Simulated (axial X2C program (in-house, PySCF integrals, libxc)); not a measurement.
## YS⁺: relativistic diatomic calculation

YS⁺, single determinant with M_S = 1 and |Λ| = 1 (not the lowest found). Computed at this level: PBE0, spin-free X2C-1e, Y dyall-cv3z, S dyall-av3z (cores contracted) (axial X2C program (in-house, PySCF integrals, libxc)).

### The input
```
{"zs": [39, 16], "q": 1, "bas": ["dyall-cv3z", "dyall-av3z"], "levels": ["PBE0", "HF", "BP86"], "cc": true, "r0": 2.24, "thr": -1.0, "nmax": 90, "npts": 10, "nst": 2, "ntry": 6}
```

The line is the task of a batch: nuclear charges, charge, bases, the levels to run, a first guess of the distance and further settings. This report covers PBE0 without spin-orbit coupling. The log is that of the reference distance 2.214 Å.

Hardware: 1 CPU thread, shared host.

The run was one of a batch that the task file lists, launched with:
```bash
python <driver script> task.json out
```

### The program's output
```
spin-free X2C-1e  PBE0
basis functions 223  fitting functions 1053  grid points 5077
iter        total energy     max residual
   1      -3780.114057794     4.56e+00
   2      -3783.571697574     3.00e-02
   3      -3783.575082483     3.86e-02
   4      -3783.605680836     5.52e-03
   5      -3783.606445107     3.00e-03
   6      -3783.606708666     4.37e-04
   7      -3783.606716532     1.80e-04
   8      -3783.606719081     8.53e-05
   9      -3783.606719840     2.44e-05
  10      -3783.606719884     3.59e-06
  11      -3783.606719885     7.09e-07
converged
one-electron -5513.73250204  Coulomb 1716.66107340  exact exchange -33.36767847  xc functional -102.31240935  nuclear repulsion 149.14479657
```

### The points of the curve

| R (Å) | E (hartree) | dipole (D; origin at the first atom, positive when the second is positive) | highest filled (eV) | lowest empty (eV) |
| --- | --- | --- | --- | --- |
| 1.926 | −3783.498494 | −0.66 | −9.93 | −11.83 |
| 2.015 | −3783.547824 | −0.93 | −9.96 | −11.45 |
| 2.081 | −3783.574266 | −1.12 | −10.00 | −11.17 |
| 2.148 | −3783.593429 | −1.32 | −10.05 | −10.91 |
| 2.214 | −3783.606720 | −1.52 | −10.10 | −10.66 |
| 2.292 | −3783.616307 | −1.76 | −10.16 | −10.38 |
| 2.369 | −3783.620906 | −2.00 | −10.23 | −10.12 |
| 2.469 | −3783.621349 | −2.32 | −10.32 | −9.81 |
| 2.590 | −3783.616075 | −2.70 | −10.43 | −9.46 |

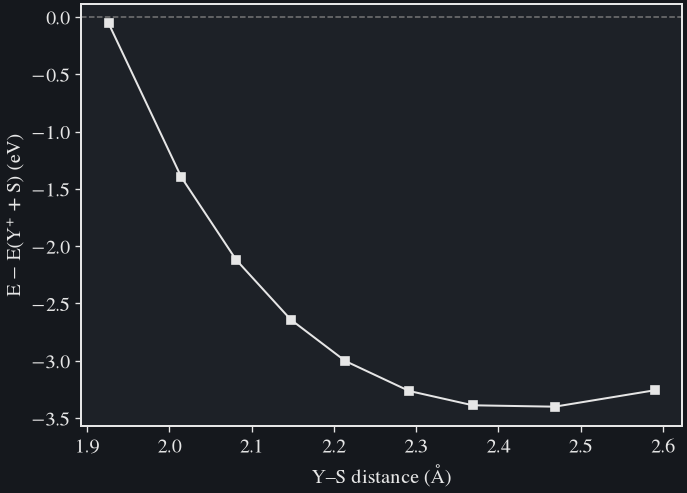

**Figure 1.** Energy at 9 bond lengths, for one set of occupations held fixed; the line joins the points. A polynomial of degree 4 through 6 points gives rₑ = 2.426 Å, ωₑ = 402.5 cm⁻¹, ωₑxₑ = 1.1 cm⁻¹ and Bₑ = 0.1218 cm⁻¹. The minimum lies 3.41 eV below Y⁺ + S, each computed as one determinant at the same level.

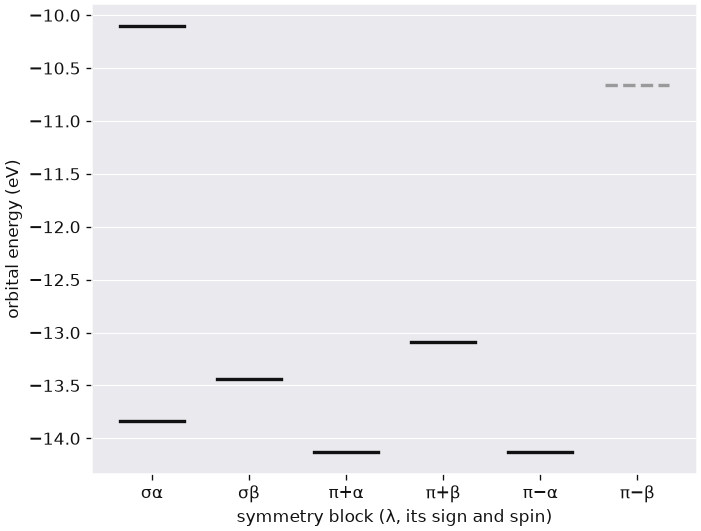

**Figure 2.** Orbital energies near the frontier at 2.21 Å, filled (solid) and empty (dashed); a label such as π−α means λ = −1 and α spin. The highest filled orbital (σα; 52 % Y s, 29 % Y d) lies at −10.10 eV, the lowest empty one (π−β; 64 % S p, 24 % Y d) at −10.66 eV.

### Results in brief

- outcome: converged
- bond length rₑ: 2.426 Å
- ωₑ: 402.5 cm⁻¹
- energy at the minimum: −3783.62180 hartree
- depth below the fragments: 3.41 eV
- largest ⟨S²⟩ along the curve: 2.01
- wall time: 6.8 s

### Notes

Caveats: 9 of the 10 points asked for were kept; at some distances an empty level lies below a filled one, since the occupations are held fixed.
